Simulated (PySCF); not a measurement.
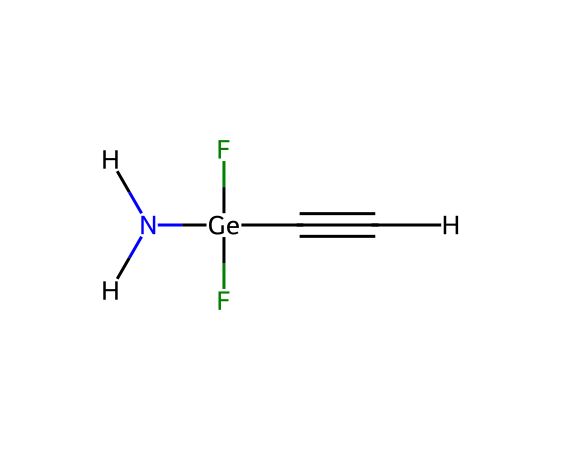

The drawing above gives the connectivity. The geometry was computed by an optimisation with PBE0-D3(BJ)/def2-SVP. No frequency run is at hand to confirm it as a minimum.

What does the molecule look like in three dimensions?

The molecule is C2H3F2GeN. Its SMILES string is `C#[C][Ge]([NH2])([F])[F]`. Among its groups: alkyne. The point group is C1. Coordination, clear cases only: 2 C linear; 1 Ge tetrahedral.

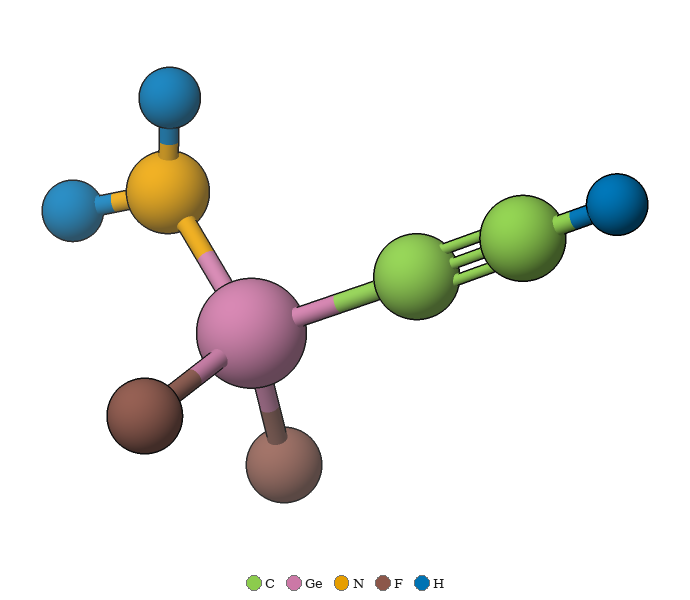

Run time: the PBE0-D3(BJ)/def2-SVP geometry optimisation behind this (9 atoms in its input) took 2.1 min of wall time on one thread of Arm Neoverse N1, with a peak memory of 0.49 GiB. The host was shared with other jobs.
